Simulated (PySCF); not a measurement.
# Li···C2H2···CHO: magnetic exchange

Wanted: magnetic exchange for Li···C2H2···CHO.

Computed with PySCF 2.14.0 and routines of our own; the level stands in each step. Atoms count from 0.

## Step 1: The starting structure

8 atoms, charge 0, high-spin multiplicity 3; geometry from: GFN2-xTB fragments, placed rigidly.

The system (radical pair across a spacer): Li···C2H2···CHO. The radical centres are 7.12 Å apart, face to face; the spin sites are atom 0 (1 unpaired) and atoms 1, 2, 3 (1 unpaired).

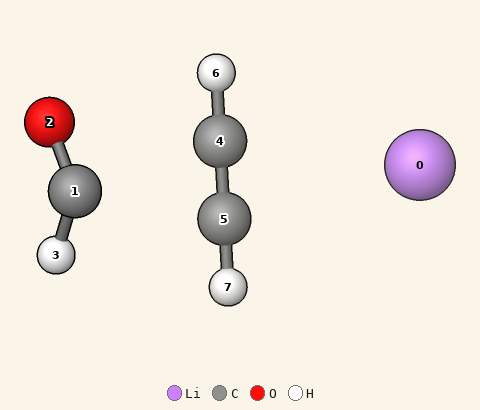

The starting geometry (lithium purple, carbon grey, oxygen red, hydrogen white); sticks join atoms by distance alone.

## Step 2: Magnetic exchange: CASSCF and SC-NEVPT2/def2-SVP (2,2)

What the job is given:

```
{"job": {"kind": "cas", "basis": "def2-SVP", "active": "magnetic", "zfs": true}, "charge": 0, "high_spin_multiplicity": 3, "spin_sites": [[[0], 1], [[1, 2, 3], 1]]}
Li     0.012400     0.126200    -4.710000
C      0.012400     0.126200     2.410000
O     -1.058200    -0.370300     2.410000
H      0.983700    -0.386600     2.410000
C     -0.584500     0.126200    -0.630000
C      0.609300     0.126200    -0.630000
H     -1.634200     0.126100    -0.630000
H      1.659000     0.126100    -0.630000
```

Level: CASSCF and SC-NEVPT2/def2-SVP spin states, gas phase.

Launch:

```
OMP_NUM_THREADS=1 python exch_run.py task.json out
```

This one command runs all jobs of the session in turn.

Log:

```text
start orbitals: natural orbitals of the high-spin HF determinant (converged)
active space: 2 electrons in 2 orbitals, 15 closed; orbitals optimised for multiplicities 3 1
macro   0  E = -197.3372649675  dE =  0.000e+00  |g| = 1.936e-02
macro   1  E = -197.3373692915  dE = -1.043e-04  |g| = 1.076e-02
macro   2  E = -197.3374126795  dE = -4.339e-05  |g| = 7.618e-03
macro   3  E = -197.3374267807  dE = -1.410e-05  |g| = 5.854e-03
macro   4  E = -197.3374337181  dE = -6.937e-06  |g| = 1.957e-03
macro   5  E = -197.3374347799  dE = -1.062e-06  |g| = 7.891e-04
macro   6  E = -197.3374348644  dE = -8.452e-08  |g| = 3.612e-04
macro   7  E = -197.3374348791  dE = -1.467e-08  |g| = 1.527e-04
CASSCF converged, mean energy = -197.3374348791
2S+1 = 3  root 0  E(CAS) = -197.33743119  E(NEVPT2) = -197.89894696  occupations 1.000 1.000
2S+1 = 1  root 0  E(CAS) = -197.33743856  E(NEVPT2) = -197.89895771  occupations 1.016 0.984
2S+1 = 1  root 1  E(CAS) = -197.09072066  E(NEVPT2) = -197.74027251  occupations 2.000 0.000
2S+1 = 1  root 2  E(CAS) = -196.97823117  E(NEVPT2) = -197.64549371  occupations 2.000 0.000
D(spin-spin) = -0.0065 cm-1, E/D = 0.005
D(spin-orbit) = -0.0000 cm-1, D(total) = -0.0065 cm-1, E/D = 0.005
```

It took 1.8 s on 1 thread of Arm Neoverse V1, shared host.

In short:

```
                   quantity         value
                 J (CASSCF)       -1 cm⁻¹
                 J (NEVPT2)       -1 cm⁻¹
low less high spin (NEVPT2)  0.0 kcal/mol
         diradical index y0          0.98
               zero-field D   -0.006 cm⁻¹
```

Mulliken spin populations of the high-spin state:

```
atom  value (e)
 Li0       1.00
  C1       0.73
  O2       0.18
  H3       0.08
  C4       0.00
  C5       0.00
  H6       0.00
  H7       0.00
```

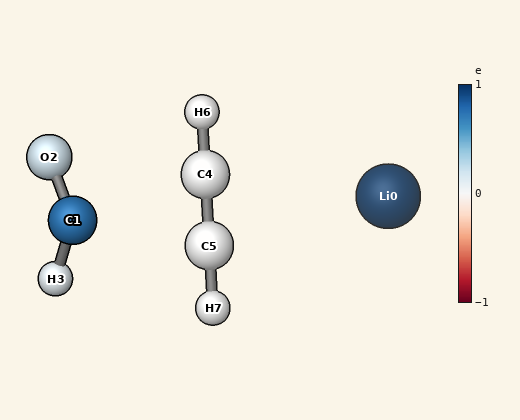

Mulliken spin populations of the high-spin state, as colours on the atoms.

## Step 3: Magnetic exchange: HF/def2-SVP

The job, as its differences from that of step 2:

```diff
@@ -1,2 +1,2 @@
-{"job": {"kind": "cas", "basis": "def2-SVP", "active": "magnetic", "zfs": true}, "charge": 0, "high_spin_multiplicity": 3, "spin_sites": [[[0], 1], [[1, 2, 3], 1]]}
+{"job": {"kind": "bs", "xc": "HF", "basis": "def2-SVP", "rks": true}, "charge": 0, "high_spin_multiplicity": 3, "spin_sites": [[[0], 1], [[1, 2, 3], 1]]}
 Li     0.012400     0.126200    -4.710000
```

Level: HF/def2-SVP high-spin, broken-symmetry and restricted single points, gas phase.

Log:

```text
high-spin state, multiplicity 3
final grid: 71800 points
cycle   1  E = -197.2254033968  dE =  3.346e-01  |g| = 4.618e-01  |ddm| = 2.124e+00
cycle   2  E = -197.2882989301  dE = -6.290e-02  |g| = 3.659e-01  |ddm| = 6.503e-01
cycle   3  E = -197.3391049735  dE = -5.081e-02  |g| = 5.413e-02  |ddm| = 2.863e-01
cycle   4  E = -197.3415948984  dE = -2.490e-03  |g| = 1.532e-02  |ddm| = 1.373e-01
cycle   5  E = -197.3419178613  dE = -3.230e-04  |g| = 7.263e-03  |ddm| = 5.750e-02
cycle   6  E = -197.3420019587  dE = -8.410e-05  |g| = 4.379e-03  |ddm| = 2.439e-02
cycle   7  E = -197.3420403885  dE = -3.843e-05  |g| = 2.602e-03  |ddm| = 1.440e-02
cycle   8  E = -197.3420634083  dE = -2.302e-05  |g| = 2.010e-03  |ddm| = 7.436e-03
cycle   9  E = -197.3420879762  dE = -2.457e-05  |g| = 1.381e-03  |ddm| = 9.360e-03
cycle  10  E = -197.3421033854  dE = -1.541e-05  |g| = 8.751e-04  |ddm| = 8.750e-03
cycle  11  E = -197.3421105114  dE = -7.126e-06  |g| = 4.339e-04  |ddm| = 7.401e-03
cycle  12  E = -197.3421118978  dE = -1.386e-06  |g| = 2.549e-04  |ddm| = 3.393e-03
cycle  13  E = -197.3421121464  dE = -2.487e-07  |g| = 1.322e-04  |ddm| = 1.170e-03
cycle  14  E = -197.3421122060  dE = -5.961e-08  |g| = 7.130e-05  |ddm| = 5.218e-04
cycle  15  E = -197.3421122243  dE = -1.829e-08  |g| = 3.383e-05  |ddm| = 2.888e-04
cycle  16  E = -197.3421122272  dE = -2.863e-09  |g| = 2.159e-05  |ddm| = 1.002e-04
converged SCF energy = -197.3421122272

broken-symmetry state, M_S = 0, start: spins of the second site flipped
final grid: 71800 points
cycle   1  E = -197.3413361612  dE = -4.080e-03  |g| = 2.616e-02  |ddm| = 7.074e-02
cycle   2  E = -197.3418775010  dE = -5.413e-04  |g| = 1.124e-02  |ddm| = 2.640e-02
cycle   3  E = -197.3420375444  dE = -1.600e-04  |g| = 3.918e-03  |ddm| = 2.051e-02
cycle   4  E = -197.3420620041  dE = -2.446e-05  |g| = 3.105e-03  |ddm| = 5.598e-03
cycle   5  E = -197.3420825336  dE = -2.053e-05  |g| = 1.902e-03  |ddm| = 5.637e-03
cycle   6  E = -197.3420996491  dE = -1.712e-05  |g| = 1.287e-03  |ddm| = 6.685e-03
cycle   7  E = -197.3421089154  dE = -9.266e-06  |g| = 8.884e-04  |ddm| = 5.732e-03
cycle   8  E = -197.3421127770  dE = -3.862e-06  |g| = 6.987e-04  |ddm| = 3.199e-03
cycle   9  E = -197.3421156319  dE = -2.855e-06  |g| = 4.872e-04  |ddm| = 3.063e-03
cycle  10  E = -197.3421177952  dE = -2.163e-06  |g| = 2.636e-04  |ddm| = 3.703e-03
cycle  11  E = -197.3421184494  dE = -6.542e-07  |g| = 7.929e-05  |ddm| = 2.774e-03
cycle  12  E = -197.3421184757  dE = -2.627e-08  |g| = 3.715e-05  |ddm| = 4.619e-04
cycle  13  E = -197.3421184796  dE = -3.894e-09  |g| = 1.905e-05  |ddm| = 1.840e-04
converged SCF energy = -197.3421184796

<S^2> high spin = 2.0134, broken symmetry = 1.0134
E(HS) - E(BS) = 1.37 cm-1
J_noodleman = -1.37 cm-1
J_unprojected = -0.69 cm-1
J_yamaguchi = -1.37 cm-1

restricted closed-shell singlet
final grid: 71800 points
cycle   1  E = -196.8221411112  dE =  2.685e-01  |g| = 8.023e-01  |ddm| = 2.529e+00
cycle   2  E = -196.8766736710  dE = -5.453e-02  |g| = 9.807e-01  |ddm| = 2.597e+00
cycle   3  E = -197.1128688981  dE = -2.362e-01  |g| = 3.799e-01  |ddm| = 1.032e+00
cycle   4  E = -196.9659612539  dE =  1.469e-01  |g| = 5.280e-01  |ddm| = 2.606e+00
cycle   5  E = -197.2083243389  dE = -2.424e-01  |g| = 3.229e-02  |ddm| = 2.077e+00
cycle   6  E = -197.2060692809  dE =  2.255e-03  |g| = 8.455e-02  |ddm| = 2.709e-01
cycle   7  E = -197.2060884385  dE = -1.916e-05  |g| = 8.480e-02  |ddm| = 1.920e-02
cycle   8  E = -197.2043761995  dE =  1.712e-03  |g| = 1.030e-01  |ddm| = 5.137e-02
cycle   9  E = -197.2047308776  dE = -3.547e-04  |g| = 9.932e-02  |ddm| = 9.325e-03
cycle  10  E = -197.2080063238  dE = -3.275e-03  |g| = 5.686e-02  |ddm| = 1.080e-01
cycle  11  E = -197.2094581424  dE = -1.452e-03  |g| = 1.899e-02  |ddm| = 9.762e-02
cycle  12  E = -197.2096480610  dE = -1.899e-04  |g| = 3.412e-03  |ddm| = 4.317e-02
cycle  13  E = -197.2096647608  dE = -1.670e-05  |g| = 1.349e-03  |ddm| = 1.782e-02
cycle  14  E = -197.2096691393  dE = -4.379e-06  |g| = 3.369e-04  |ddm| = 1.160e-02
cycle  15  E = -197.2096694871  dE = -3.477e-07  |g| = 1.833e-04  |ddm| = 3.540e-03
cycle  16  E = -197.2096695365  dE = -4.937e-08  |g| = 1.104e-04  |ddm| = 1.404e-03
cycle  17  E = -197.2096695450  dE = -8.582e-09  |g| = 1.803e-05  |ddm| = 4.400e-04
converged SCF energy = -197.2096695450
```

Wall time 1.1 s (1 thread of Arm Neoverse V1, shared host).

From this job:

```
                                                                           quantity          value
                                                                      J (Yamaguchi)        -1 cm⁻¹
                                                      low less high spin, projected   0.0 kcal/mol
closed shell less high spin (no spin gap: the broken-symmetry state lies far lower)  83.1 kcal/mol
```

## Step 4: Magnetic exchange: r2SCAN/def2-SVP

The job, as its differences from that of step 3:

```diff
@@ -1,2 +1,2 @@
-{"job": {"kind": "bs", "xc": "HF", "basis": "def2-SVP", "rks": true}, "charge": 0, "high_spin_multiplicity": 3, "spin_sites": [[[0], 1], [[1, 2, 3], 1]]}
+{"job": {"kind": "bs", "xc": "r2SCAN", "grid": 2, "basis": "def2-SVP", "rks": true}, "charge": 0, "high_spin_multiplicity": 3, "spin_sites": [[[0], 1], [[1, 2, 3], 1]]}
 Li     0.012400     0.126200    -4.710000
```

Method: r2SCAN/def2-SVP high-spin, broken-symmetry and restricted single points, gas phase.

Log:

```text
high-spin state, multiplicity 3
final grid: 71800 points
cycle   1  E = -198.3811337129  dE = -1.043e-02  |g| = 1.377e-01  |ddm| = 5.599e-01
cycle   2  E = -198.3368457513  dE =  4.429e-02  |g| = 3.532e-01  |ddm| = 3.242e-01
cycle   3  E = -198.3895982684  dE = -5.275e-02  |g| = 2.365e-02  |ddm| = 2.266e-01
cycle   4  E = -198.3898267522  dE = -2.285e-04  |g| = 1.226e-02  |ddm| = 3.446e-02
cycle   5  E = -198.3898956288  dE = -6.888e-05  |g| = 6.032e-03  |ddm| = 1.384e-02
cycle   6  E = -198.3899194544  dE = -2.383e-05  |g| = 1.922e-03  |ddm| = 6.712e-03
cycle   7  E = -198.3899245175  dE = -5.063e-06  |g| = 6.160e-04  |ddm| = 4.377e-03
cycle   8  E = -198.3899250874  dE = -5.699e-07  |g| = 3.357e-04  |ddm| = 1.627e-03
cycle   9  E = -198.3899251846  dE = -9.723e-08  |g| = 5.498e-05  |ddm| = 5.750e-04
cycle  10  E = -198.3899251879  dE = -3.288e-09  |g| = 1.648e-05  |ddm| = 1.372e-04
converged SCF energy = -198.3899251879

broken-symmetry state, M_S = 0, start: spins of the second site flipped
final grid: 71800 points
cycle   1  E = -198.3898553080  dE = -1.709e-03  |g| = 8.223e-03  |ddm| = 8.121e-02
cycle   2  E = -198.3898996947  dE = -4.439e-05  |g| = 6.131e-03  |ddm| = 1.479e-02
cycle   3  E = -198.3898834415  dE =  1.625e-05  |g| = 9.025e-03  |ddm| = 9.469e-03
cycle   4  E = -198.3899170331  dE = -3.359e-05  |g| = 6.465e-04  |ddm| = 6.165e-03
cycle   5  E = -198.3899170293  dE =  3.816e-09  |g| = 6.633e-04  |ddm| = 9.996e-04
cycle   6  E = -198.3899172701  dE = -2.408e-07  |g| = 1.016e-04  |ddm| = 5.683e-04
cycle   7  E = -198.3899172788  dE = -8.629e-09  |g| = 3.240e-05  |ddm| = 1.751e-04
converged SCF energy = -198.3899172788

<S^2> high spin = 2.0034, broken symmetry = 1.0021
E(HS) - E(BS) = -1.74 cm-1
J_noodleman = 1.74 cm-1
J_unprojected = 0.87 cm-1
J_yamaguchi = 1.73 cm-1

restricted closed-shell singlet
final grid: 71800 points
cycle   1  E = -194.3258887781  dE =  3.838e+00  |g| = 2.218e+00  |ddm| = 3.886e+00
cycle   2  E = -176.2772906848  dE =  1.805e+01  |g| = 6.143e+00  |ddm| = 8.420e+00
cycle   3  E = -196.9915211473  dE = -2.071e+01  |g| = 2.133e+00  |ddm| = 7.157e+00
cycle   4  E = -196.2837040239  dE =  7.078e-01  |g| = 2.054e+00  |ddm| = 2.095e+00
cycle   5  E = -198.0875719762  dE = -1.804e+00  |g| = 6.470e-01  |ddm| = 1.917e+00
cycle   6  E = -197.9607219277  dE =  1.269e-01  |g| = 7.299e-01  |ddm| = 3.053e+00
cycle   7  E = -198.1792699997  dE = -2.185e-01  |g| = 3.778e-01  |ddm| = 3.238e+00
cycle   8  E = -198.0572651380  dE =  1.220e-01  |g| = 4.744e-01  |ddm| = 2.665e+00
cycle   9  E = -198.1845797854  dE = -1.273e-01  |g| = 3.594e-01  |ddm| = 2.665e+00
cycle  10  E = -198.1947150576  dE = -1.014e-02  |g| = 3.473e-01  |ddm| = 1.836e-01
cycle  11  E = -198.0655441550  dE =  1.292e-01  |g| = 4.208e-01  |ddm| = 2.678e+00
cycle  12  E = -198.3136160058  dE = -2.481e-01  |g| = 2.555e-01  |ddm| = 1.418e+00
cycle  13  E = -198.0282748474  dE =  2.853e-01  |g| = 4.666e-01  |ddm| = 1.719e+00
cycle  14  E = -198.0778917478  dE = -4.962e-02  |g| = 4.572e-01  |ddm| = 8.411e-01
cycle  15  E = -198.0771668948  dE =  7.249e-04  |g| = 4.580e-01  |ddm| = 7.827e-03
cycle  16  E = -198.1974425621  dE = -1.203e-01  |g| = 3.268e-01  |ddm| = 2.672e+00
cycle  17  E = -198.0529321920  dE =  1.445e-01  |g| = 4.344e-01  |ddm| = 2.774e+00
cycle  18  E = -198.0835626212  dE = -3.063e-02  |g| = 4.223e-01  |ddm| = 3.488e-01
cycle  19  E = -198.0847368656  dE = -1.174e-03  |g| = 4.302e-01  |ddm| = 3.969e-02
cycle  20  E = -198.0647508107  dE =  1.999e-02  |g| = 4.231e-01  |ddm| = 2.340e-01
cycle  21  E = -198.1626634886  dE = -9.791e-02  |g| = 4.390e-01  |ddm| = 2.583e+00
cycle  22  E = -198.0363468203  dE =  1.263e-01  |g| = 4.288e-01  |ddm| = 2.710e+00
cycle  23  E = -198.0220913494  dE =  1.426e-02  |g| = 4.536e-01  |ddm| = 1.878e-01
cycle  24  E = -198.0535850351  dE = -3.149e-02  |g| = 4.062e-01  |ddm| = 4.077e-01
cycle  25  E = -198.1481057150  dE = -9.452e-02  |g| = 4.809e-01  |ddm| = 2.600e+00
cycle  26  E = -198.1357562129  dE =  1.235e-02  |g| = 5.152e-01  |ddm| = 9.328e-02
cycle  27  E = -198.1744096982  dE = -3.865e-02  |g| = 3.976e-01  |ddm| = 3.570e-01
cycle  28  E = -198.0714353636  dE =  1.030e-01  |g| = 4.379e-01  |ddm| = 2.589e+00
cycle  29  E = -198.0658044212  dE =  5.631e-03  |g| = 4.432e-01  |ddm| = 6.905e-02
cycle  30  E = -198.0668338932  dE = -1.029e-03  |g| = 4.399e-01  |ddm| = 2.238e-02
cycle  31  E = -198.0642902091  dE =  2.544e-03  |g| = 4.441e-01  |ddm| = 3.098e-02
cycle  32  E = -198.0509939638  dE =  1.330e-02  |g| = 4.743e-01  |ddm| = 1.200e-01
cycle  33  E = -198.0616563626  dE = -1.066e-02  |g| = 4.411e-01  |ddm| = 1.092e-01
cycle  34  E = -198.1194011164  dE = -5.774e-02  |g| = 5.616e-01  |ddm| = 2.436e+00
cycle  35  E = -198.1220912828  dE = -2.690e-03  |g| = 5.551e-01  |ddm| = 1.694e-02
SCF not converged, last energy = -198.1220912828
restart with level shift 0.3
final grid: 71800 points
cycle   1  E = -197.9095802991  dE =  2.547e-01  |g| = 8.646e-01  |ddm| = 2.589e+00
cycle   2  E = -197.7118684039  dE =  1.977e-01  |g| = 1.320e+00  |ddm| = 2.539e+00
cycle   3  E = -198.0422531225  dE = -3.304e-01  |g| = 7.222e-01  |ddm| = 8.027e-01
cycle   4  E = -198.1788746419  dE = -1.366e-01  |g| = 3.795e-01  |ddm| = 6.917e-01
cycle   5  E = -198.2387600318  dE = -5.989e-02  |g| = 2.066e-01  |ddm| = 5.959e-01
cycle   6  E = -198.3183006219  dE = -7.954e-02  |g| = 1.394e-01  |ddm| = 7.113e-01
cycle   7  E = -198.3504819179  dE = -3.218e-02  |g| = 1.237e-01  |ddm| = 6.103e-01
cycle   8  E = -198.3326255797  dE =  1.786e-02  |g| = 2.473e-01  |ddm| = 5.252e-01
cycle   9  E = -198.2630463884  dE =  6.958e-02  |g| = 4.120e-01  |ddm| = 5.194e-01
cycle  10  E = -198.1800736611  dE =  8.297e-02  |g| = 5.000e-01  |ddm| = 4.309e-01
...
cycle  60  E = -198.3574515848  dE = -6.168e-07  |g| = 2.874e-03  |ddm| = 6.492e-04
cycle  61  E = -198.3574521743  dE = -5.895e-07  |g| = 2.751e-03  |ddm| = 4.831e-04
cycle  62  E = -198.3574524206  dE = -2.463e-07  |g| = 2.701e-03  |ddm| = 2.847e-04
cycle  63  E = -198.3574525670  dE = -1.464e-07  |g| = 2.666e-03  |ddm| = 2.090e-04
cycle  64  E = -198.3574527152  dE = -1.482e-07  |g| = 2.631e-03  |ddm| = 1.597e-04
cycle  65  E = -198.3574526986  dE =  1.660e-08  |g| = 2.638e-03  |ddm| = 1.537e-04
cycle  66  E = -198.3574516243  dE =  1.074e-06  |g| = 2.867e-03  |ddm| = 1.182e-03
cycle  67  E = -198.3574505491  dE =  1.075e-06  |g| = 3.140e-03  |ddm| = 9.022e-04
cycle  68  E = -198.3574498793  dE =  6.699e-07  |g| = 3.312e-03  |ddm| = 4.979e-04
cycle  69  E = -198.3574486604  dE =  1.219e-06  |g| = 3.588e-03  |ddm| = 6.277e-04
cycle  70  E = -198.3574490719  dE = -4.115e-07  |g| = 3.516e-03  |ddm| = 4.792e-04
SCF not converged, last energy = -198.3574490719
```

Wall time 51 s (1 thread of Arm Neoverse V1, shared host).

The closed-shell SCF did not converge, so its energy is left aside; the high-spin and broken-symmetry states did.

From this job:

```
                     quantity         value
                J (Yamaguchi)        2 cm⁻¹
low less high spin, projected  0.0 kcal/mol
```

## Step 5: Magnetic exchange: HF/def2-TZVP, other SCF options

What the job is given:

```
{"job": {"kind": "bs", "xc": "HF", "basis": "def2-TZVP", "rks": true, "x2c": false, "scf": {"guess": "huckel", "max_cycle": 87}}, "charge": 0, "high_spin_multiplicity": 3, "spin_sites": [[[0], 1], [[1, 2, 3], 1]]}
Li     0.012400     0.126200    -4.710000
C      0.012400     0.126200     2.410000
O     -1.058200    -0.370300     2.410000
H      0.983700    -0.386600     2.410000
C     -0.584500     0.126200    -0.630000
C      0.609300     0.126200    -0.630000
H     -1.634200     0.126100    -0.630000
H      1.659000     0.126100    -0.630000
```

With the program's defaults for keys left out, this is: HF/def2-TZVP high-spin, broken-symmetry and restricted single points, gas phase.

Log:

```text
high-spin state, multiplicity 3
final grid: 71800 points
cycle   1  E = -197.1083710483  dE = -1.359e+00  |g| = 1.074e+00  |ddm| = 1.601e+00
cycle   2  E = -197.3507461589  dE = -2.424e-01  |g| = 8.057e-01  |ddm| = 9.079e-01
cycle   3  E = -197.5706726467  dE = -2.199e-01  |g| = 8.364e-02  |ddm| = 3.704e-01
cycle   4  E = -197.5753677721  dE = -4.695e-03  |g| = 3.240e-02  |ddm| = 8.212e-02
cycle   5  E = -197.5766920970  dE = -1.324e-03  |g| = 1.522e-02  |ddm| = 5.636e-02
cycle   6  E = -197.5770984680  dE = -4.064e-04  |g| = 9.351e-03  |ddm| = 2.930e-02
cycle   7  E = -197.5773082825  dE = -2.098e-04  |g| = 5.586e-03  |ddm| = 2.239e-02
cycle   8  E = -197.5774239298  dE = -1.156e-04  |g| = 3.696e-03  |ddm| = 1.750e-02
cycle   9  E = -197.5774999544  dE = -7.602e-05  |g| = 2.430e-03  |ddm| = 1.665e-02
cycle  10  E = -197.5775426569  dE = -4.270e-05  |g| = 1.250e-03  |ddm| = 1.669e-02
cycle  11  E = -197.5775524523  dE = -9.795e-06  |g| = 7.227e-04  |ddm| = 8.663e-03
cycle  12  E = -197.5775544091  dE = -1.957e-06  |g| = 5.018e-04  |ddm| = 2.975e-03
cycle  13  E = -197.5775553954  dE = -9.863e-07  |g| = 3.909e-04  |ddm| = 1.429e-03
cycle  14  E = -197.5775562153  dE = -8.199e-07  |g| = 2.943e-04  |ddm| = 1.212e-03
cycle  15  E = -197.5775568530  dE = -6.376e-07  |g| = 2.019e-04  |ddm| = 1.304e-03
cycle  16  E = -197.5775571785  dE = -3.255e-07  |g| = 1.168e-04  |ddm| = 1.111e-03
cycle  17  E = -197.5775572655  dE = -8.704e-08  |g| = 6.796e-05  |ddm| = 5.913e-04
cycle  18  E = -197.5775572866  dE = -2.105e-08  |g| = 4.840e-05  |ddm| = 2.580e-04
cycle  19  E = -197.5775572971  dE = -1.051e-08  |g| = 3.848e-05  |ddm| = 1.574e-04
cycle  20  E = -197.5775573056  dE = -8.531e-09  |g| = 3.262e-05  |ddm| = 1.300e-04
converged SCF energy = -197.5775573056

broken-symmetry state, M_S = 0, start: spins of the second site flipped
final grid: 71800 points
cycle   1  E = -197.5766494510  dE = -4.649e-03  |g| = 2.909e-02  |ddm| = 7.807e-02
cycle   2  E = -197.5773118704  dE = -6.624e-04  |g| = 1.268e-02  |ddm| = 2.749e-02
cycle   3  E = -197.5775013114  dE = -1.894e-04  |g| = 4.005e-03  |ddm| = 2.166e-02
cycle   4  E = -197.5775227114  dE = -2.140e-05  |g| = 3.060e-03  |ddm| = 5.222e-03
cycle   5  E = -197.5775398954  dE = -1.718e-05  |g| = 1.649e-03  |ddm| = 5.166e-03
cycle   6  E = -197.5775497515  dE = -9.856e-06  |g| = 1.153e-03  |ddm| = 3.439e-03
cycle   7  E = -197.5775563787  dE = -6.627e-06  |g| = 7.302e-04  |ddm| = 3.732e-03
cycle   8  E = -197.5775588526  dE = -2.474e-06  |g| = 5.585e-04  |ddm| = 2.055e-03
cycle   9  E = -197.5775601270  dE = -1.274e-06  |g| = 4.257e-04  |ddm| = 1.306e-03
cycle  10  E = -197.5775614592  dE = -1.332e-06  |g| = 2.709e-04  |ddm| = 1.890e-03
cycle  11  E = -197.5775622106  dE = -7.514e-07  |g| = 8.769e-05  |ddm| = 2.173e-03
cycle  12  E = -197.5775622548  dE = -4.420e-08  |g| = 3.895e-05  |ddm| = 4.976e-04
cycle  13  E = -197.5775622595  dE = -4.728e-09  |g| = 2.055e-05  |ddm| = 1.726e-04
converged SCF energy = -197.5775622595

<S^2> high spin = 2.0147, broken symmetry = 1.0147
E(HS) - E(BS) = 1.09 cm-1
J_noodleman = -1.09 cm-1
J_unprojected = -0.54 cm-1
J_yamaguchi = -1.09 cm-1

restricted closed-shell singlet
final grid: 71800 points
cycle   1  E = -196.9584741665  dE = -1.263e+00  |g| = 1.478e+00  |ddm| = 2.514e+00
cycle   2  E = -196.7580978802  dE =  2.004e-01  |g| = 1.339e+00  |ddm| = 2.352e+00
cycle   3  E = -197.3320710345  dE = -5.740e-01  |g| = 4.925e-01  |ddm| = 2.368e+00
cycle   4  E = -197.4387544866  dE = -1.067e-01  |g| = 1.200e-01  |ddm| = 1.270e+00
cycle   5  E = -197.4385996658  dE =  1.548e-04  |g| = 1.294e-01  |ddm| = 5.466e-01
cycle   6  E = -197.4459412216  dE = -7.342e-03  |g| = 3.685e-02  |ddm| = 2.364e-01
cycle   7  E = -197.4459188523  dE =  2.237e-05  |g| = 4.206e-02  |ddm| = 8.277e-02
cycle   8  E = -197.4468322316  dE = -9.134e-04  |g| = 6.438e-03  |ddm| = 1.204e-01
cycle   9  E = -197.4469003831  dE = -6.815e-05  |g| = 4.069e-03  |ddm| = 4.860e-02
cycle  10  E = -197.4469244917  dE = -2.411e-05  |g| = 2.195e-03  |ddm| = 3.041e-02
cycle  11  E = -197.4469325555  dE = -8.064e-06  |g| = 5.997e-04  |ddm| = 2.659e-02
cycle  12  E = -197.4469333752  dE = -8.197e-07  |g| = 2.281e-04  |ddm| = 1.062e-02
cycle  13  E = -197.4469334229  dE = -4.770e-08  |g| = 7.160e-05  |ddm| = 2.372e-03
cycle  14  E = -197.4469334294  dE = -6.534e-09  |g| = 3.818e-05  |ddm| = 8.086e-04
converged SCF energy = -197.4469334294
```

It took 7 s on 1 thread of Arm Neoverse V1, shared host.

In short:

```
                                                                           quantity          value
                                                                      J (Yamaguchi)        -1 cm⁻¹
                                                      low less high spin, projected   0.0 kcal/mol
closed shell less high spin (no spin gap: the broken-symmetry state lies far lower)  82.0 kcal/mol
```

(Part 1 of 2 ends here.)
